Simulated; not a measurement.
## Electronic structure of CH5GeN (SMILES C=[N][GeH3]) in real space

The calculation's input:

```
crystal:
  periodic: [false, false, false]
  atoms:
    - symbol: C
      position_ang: [-0.729413, -0.925038, 2.476934]
    - symbol: Ge
      position_ang: [0.189160, -1.528680, -0.025595]
    - symbol: N
      position_ang: [-1.057499, -0.979052, 1.261941]
    - symbol: H
      position_ang: [-1.463463, -0.603091, 3.223738]
    - symbol: H
      position_ang: [0.264332, -1.180631, 2.876920]
    - symbol: H
      position_ang: [0.343183, -0.377519, -1.030272]
    - symbol: H
      position_ang: [-0.391830, -2.768438, -0.721133]
    - symbol: H
      position_ang: [1.545348, -1.859280, 0.642933]
basis:
  gaussian:
    orbitals: def2-TZVPD
hamiltonian:
  xc: pbe0
output:
  forces: true
  orbitals: {seedname: orbitals}
```

Run with:

```sh
dft run input.yaml --threads 2 --pin off --max-ram 4350MiB --events-out events.jsonl --progress --plain --runs-dir runs
```

Geometry: B3LYP-D4/def2-TZVP.

Level of theory: isolated molecule in a Gaussian basis; Kohn-Sham density functional theory, functional PBE0.

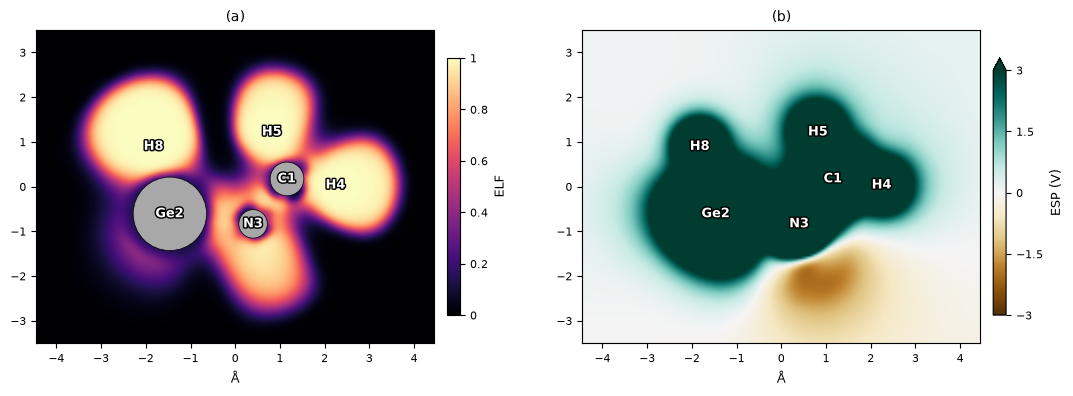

Figure 1. (a) electron localisation function; (b) molecular electrostatic potential on the plane of atoms C1, N3 and Ge2. Grey discs cover the atomic cores in the ELF map.

What does the map show?

Answer. Atoms in the plane: C, Ge, N and H.
C–N (1.26 Å): the ELF peaks at about 0.90 between the atoms; a multiple bond.
Ge–N (1.87 Å): the ELF peaks at about 0.90 in the valence shell of N, 0.7 Å from its nucleus, and is about 0.55 at the midpoint.
C–H (1.10 Å): the ELF climbs to about 1 towards the hydrogen, as it does in any bond to H (a covalent bond by its length).
Ge–H (1.55 Å): the ELF climbs to about 1 towards the hydrogen.
The ELF also peaks beside N3, away from the bonds: lone-pair regions.
In this plane, outside the dense part of the molecule, the potential is most negative (−2.1 V) near N3.

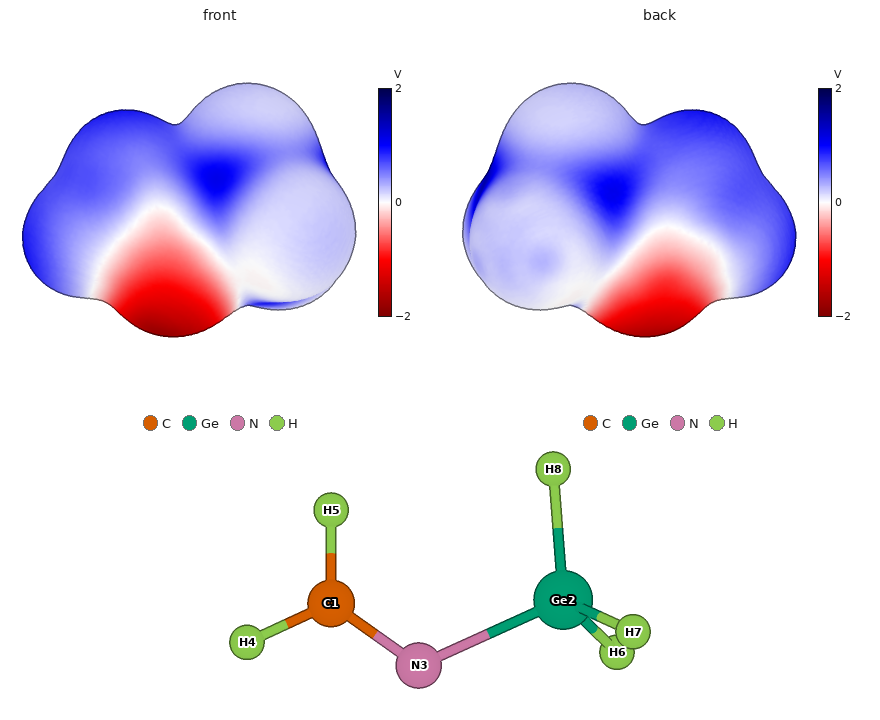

Figure 2. The molecular electrostatic potential painted on the density surface at 0.002 e/bohr³, seen from the front and from behind; the colour scale runs from red (negative) to blue (positive). The bare structure is drawn below in the same view.

Where is the surface potential most negative and most positive?

Answer. The most negative region (about −1.7 V) lies over N3, the most positive (about +1.3 V) over Ge2. N3 is a likely acceptor of a hydrogen bond.

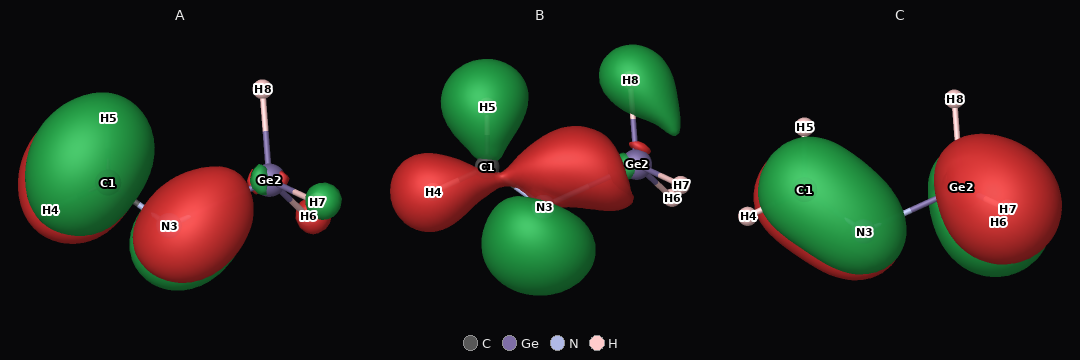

Figure 3. Three frontier orbitals at ±0.1 Å⁻³ᐟ² (green and red are the two phases), in no order.

Which picture is the HOMO−1, the HOMO and the LUMO?

Answer. C is the HOMO−1 (−9.07 eV). By Hirshfeld shares it lies mainly on N3 (about 25 %), C1 (about 20 %), Ge2 (about 20 %), H6 (about 15 %) and H7 (about 15 %). B is the HOMO (−7.09 eV). It lies mainly on N3 (about 55 %), C1 (about 15 %), Ge2 (about 10 %), H5 (about 10 %) and H4 (about 5 %). A is the LUMO (−0.74 eV). By Hirshfeld shares it lies mainly on C1 (about 45 %), N3 (about 30 %), Ge2 (about 10 %), H5 (about 5 %) and H4 (about 5 %); π-antibonding (π*) across C1–N3.

What is the HOMO–LUMO gap?

Answer. 6.35 eV between the orbital energies.

Run time: the run behind this (8 atoms in its input) took 8.1 s (wall time) on 2 threads of Intel Xeon at 2.5 GHz (Skylake/Cascade Lake). The host was shared, and the program was a development build.
